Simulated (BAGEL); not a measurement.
# CH4FO2Si (SMILES CO[Si](O)F): UHF/def2-SVP (density fitting with qzvpp-jkfit)

Aim: the vertical ionisation energy of CH4FO2Si at UHF/def2-SVP (density fitting with qzvpp-jkfit), from 2 runs. 

The results are computed with BAGEL 1.2.2.

**1. Starting point**

CH4FO2Si has 9 atoms, charge 0, and is taken as a doublet. As SMILES, `CO[Si](O)F`. The shape is that of a PBE0-D4/def2-TZVP optimisation. This is one conformer, not always the lowest.

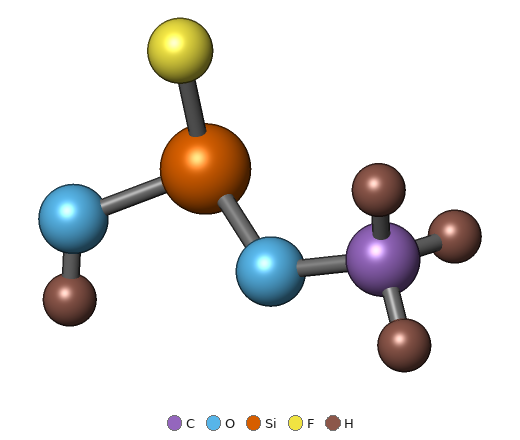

The structure, seen from a chosen angle (carbon purple, oxygen blue, silicon orange, fluorine yellow, hydrogen brown).

**2. The energy at UHF/def2-SVP (density fitting with qzvpp-jkfit)**

input.json reads:

```json
{ "bagel" : [

{
  "title" : "molecule",
  "basis" : "svp",
  "df_basis" : "qzvpp-jkfit",
  "angstrom" : true,
  "geometry" : [
    { "atom" : "C", "xyz" : [      -1.470900,      -0.166400,       0.285600 ] },
    { "atom" : "O", "xyz" : [      -0.176400,      -0.422300,      -0.222400 ] },
    { "atom" : "Si", "xyz" : [       1.195900,       0.328500,       0.241800 ] },
    { "atom" : "O", "xyz" : [       2.418000,      -0.205200,      -0.698200 ] },
    { "atom" : "F", "xyz" : [       1.096200,       1.897800,      -0.031000 ] },
    { "atom" : "H", "xyz" : [      -2.157500,      -0.876500,      -0.176200 ] },
    { "atom" : "H", "xyz" : [      -1.508700,      -0.297900,       1.371300 ] },
    { "atom" : "H", "xyz" : [      -1.794400,       0.848900,       0.039900 ] },
    { "atom" : "H", "xyz" : [       2.486300,      -1.153200,      -0.827900 ] }
  ]
},

{ "title" : "uhf", "nopen" : 1 },

{ "title" : "print", "file" : "orbitals.molden", "orbitals" : true }

]}
```

Started as:

```bash
BAGEL_NUM_THREADS=1 BAGEL input.json > input.out
```

What it wrote:

```text
* using 1 threads per process

  ===============================================================
  ===============================================================

  *** Geometry ***

  { "atom" : "C", "xyz" : [     -2.779598,     -0.314450,      0.539706 ] },
  { "atom" : "O", "xyz" : [     -0.333348,     -0.798031,     -0.420275 ] },
  { "atom" : "Si", "xyz" : [      2.259923,      0.620775,      0.456936 ] },
  { "atom" : "O", "xyz" : [      4.569358,     -0.387772,     -1.319407 ] },
  { "atom" : "F", "xyz" : [      2.071518,      3.586322,     -0.058582 ] },
  { "atom" : "H", "xyz" : [     -4.077084,     -1.656345,     -0.332970 ] },
  { "atom" : "H", "xyz" : [     -2.851030,     -0.562949,      2.591381 ] },
  { "atom" : "H", "xyz" : [     -3.390925,      1.604189,      0.075400 ] },
  { "atom" : "H", "xyz" : [      4.698426,     -2.179232,     -1.564504 ] },

  Number of auxiliary basis functions:      506

  Since a DF basis is specified, we compute 2- and 3-index integrals:
    o Being stored without compression. Storage requirement is 0.036 GB

  Number of basis functions:       94
  Number of electrons      :       49

    * METHOD: MOLECULE                             0.28

  *** Open-shell HF ***

  === Nuclear Repulsion ===
   246.9269011390

      * DIIS with orbital gradients will be used.

  === UHF iteration (svp) ===
      0       -577.73807130          0.04168419           0.18
      1       -577.95471172          0.02735250           0.18
      2       -578.02743042          0.01664176           0.18
      3       -578.07042627          0.00090567           0.17
      4       -578.07095193          0.00035364           0.18
      5       -578.07101693          0.00009717           0.20
      6       -578.07103107          0.00004766           0.18
      7       -578.07103437          0.00002095           0.19
      8       -578.07103570          0.00000569           0.18
      9       -578.07103584          0.00000244           0.21
     10       -578.07103587          0.00000126           0.20
     11       -578.07103588          0.00000041           0.19
     12       -578.07103588          0.00000016           0.18
     13       -578.07103588          0.00000008           0.17
     14       -578.07103588          0.00000004           0.18
     15       -578.07103588          0.00000002           0.17
     16       -578.07103588          0.00000001           0.18
    * SCF iteration converged.

    * S^2 (UHF) is 0.7529

    * Permanent dipole moment:
           (    0.589211,     0.894079,    -0.562272) a.u.

    * METHOD: UHF                                  3.36

    * METHOD: PRINT                                0.02

  ===============================================================
```

Run time: 3.9 s. Hardware: 1 thread of Arm Neoverse V1, shared host; peak memory 0.14 GiB.

**3. The singlet cation at the same level**

job.json reads:

```json
{ "bagel" : [

{
  "title" : "molecule",
  "basis" : "svp",
  "df_basis" : "qzvpp-jkfit",
  "angstrom" : "true",
  "geometry" : [
    { "atom" : "C", "xyz" : [   -1.470900,   -0.166400,    0.285600 ] },
    { "atom" : "O", "xyz" : [   -0.176400,   -0.422300,   -0.222400 ] },
    { "atom" : "Si", "xyz" : [    1.195900,    0.328500,    0.241800 ] },
    { "atom" : "O", "xyz" : [    2.418000,   -0.205200,   -0.698200 ] },
    { "atom" : "F", "xyz" : [    1.096200,    1.897800,   -0.031000 ] },
    { "atom" : "H", "xyz" : [   -2.157500,   -0.876500,   -0.176200 ] },
    { "atom" : "H", "xyz" : [   -1.508700,   -0.297900,    1.371300 ] },
    { "atom" : "H", "xyz" : [   -1.794400,    0.848900,    0.039900 ] },
    { "atom" : "H", "xyz" : [    2.486300,   -1.153200,   -0.827900 ] }
  ]
},
{ "title" : "hf", "charge" : 1 },
{ "title" : "print", "file" : "orbitals.molden", "orbitals" : "true" }

]}
```

Started as:

```bash
BAGEL_NUM_THREADS=1 BAGEL job.json > job.out
```

What it wrote:

```text
* using 1 threads per process

  ===============================================================
  ===============================================================

  *** Geometry ***

  { "atom" : "C", "xyz" : [     -2.779598,     -0.314450,      0.539706 ] },
  { "atom" : "O", "xyz" : [     -0.333348,     -0.798031,     -0.420275 ] },
  { "atom" : "Si", "xyz" : [      2.259923,      0.620775,      0.456936 ] },
  { "atom" : "O", "xyz" : [      4.569358,     -0.387772,     -1.319407 ] },
  { "atom" : "F", "xyz" : [      2.071518,      3.586322,     -0.058582 ] },
  { "atom" : "H", "xyz" : [     -4.077084,     -1.656345,     -0.332970 ] },
  { "atom" : "H", "xyz" : [     -2.851030,     -0.562949,      2.591381 ] },
  { "atom" : "H", "xyz" : [     -3.390925,      1.604189,      0.075400 ] },
  { "atom" : "H", "xyz" : [      4.698426,     -2.179232,     -1.564504 ] },

  Number of auxiliary basis functions:      506

  Since a DF basis is specified, we compute 2- and 3-index integrals:
    o Being stored without compression. Storage requirement is 0.036 GB

  Number of basis functions:       94
  Number of electrons      :       49

    * METHOD: MOLECULE                             0.27

  *** RHF ***

  === Nuclear Repulsion ===
   246.9269011390

      * DIIS with orbital gradients will be used.

  === RHF iteration (svp) ===
      0       -577.43057626          0.02156081           0.09
      1       -577.61802222          0.01533715           0.08
      2       -577.74824054          0.00126759           0.08
      3       -577.74979632          0.00041246           0.08
      4       -577.74994558          0.00015599           0.08
      5       -577.74997665          0.00006838           0.08
      6       -577.74998490          0.00002917           0.09
      7       -577.74998730          0.00001195           0.09
      8       -577.74998764          0.00000559           0.10
      9       -577.74998769          0.00000290           0.09
     10       -577.74998771          0.00000117           0.09
     11       -577.74998771          0.00000063           0.09
     12       -577.74998771          0.00000027           0.09
     13       -577.74998771          0.00000014           0.10
     14       -577.74998771          0.00000008           0.09
     15       -577.74998771          0.00000004           0.09
     16       -577.74998771          0.00000002           0.09
     17       -577.74998771          0.00000001           0.08
     18       -577.74998771          0.00000001           0.09
    * SCF iteration converged.

    * Permanent dipole moment:
           (   -0.040287,     1.110261,    -1.621346) a.u.

    * METHOD: HF                                   1.91

    * METHOD: PRINT                                0.02

  ===============================================================
```

Run time: 2.4 s. Hardware: 1 thread of Arm Neoverse V1, shared host; peak memory 0.14 GiB.

**4. Summary of results**

At UHF/def2-SVP (density fitting with qzvpp-jkfit):

| quantity | value |
| --- | --- |
| doublet CH4FO2Si: total energy | -578.07104 Eh |
| doublet CH4FO2Si: dipole moment | 3.07 D |
| doublet CH4FO2Si: ⟨S²⟩ | 0.753 |
| singlet cation: total energy | -577.74999 Eh |
| singlet cation: HOMO energy | -18.85 eV |
| singlet cation: LUMO energy | -7.71 eV |
| singlet cation: HOMO–LUMO gap | 11.14 eV |
| vertical ionisation energy (to the singlet cation) | 8.736 eV |

**Reading.** The vertical ionisation energy comes to 8.74 eV (843 kJ/mol). Only the singlet of the ionised species was computed; a triplet could lie lower.
